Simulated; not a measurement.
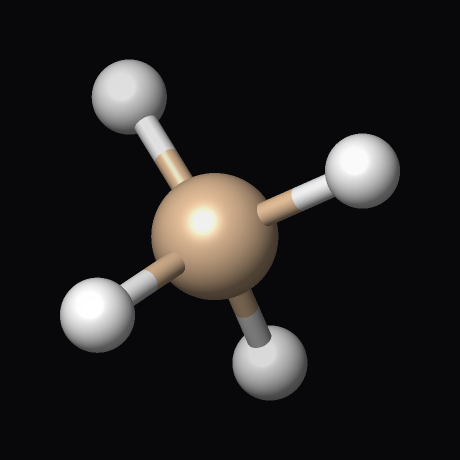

Every bond is drawn as one stick, whatever its order. Colours: silicon light orange, hydrogen white.

Computed geometry: PBE0-D4/def2-TZVP optimisation.

**Count the atoms of each element.**

SiH₄, 5 atoms: 1 silicon and 4 hydrogen.

**How many atoms are distinct by symmetry?**

2: 1 Si, 4 H.

**Give the symmetry (Schoenflies symbol).**

Td.

**How many bonds of each kind are drawn?**

4 Si–H. Sticks follow a distance rule.

Cost: the PBE0-D4/def2-TZVP relaxation behind this (5 atoms in its input) needed 1.1 s of wall time on 4 threads of Arm Neoverse V1. The host was shared, so the time is rough. The program was a development build.
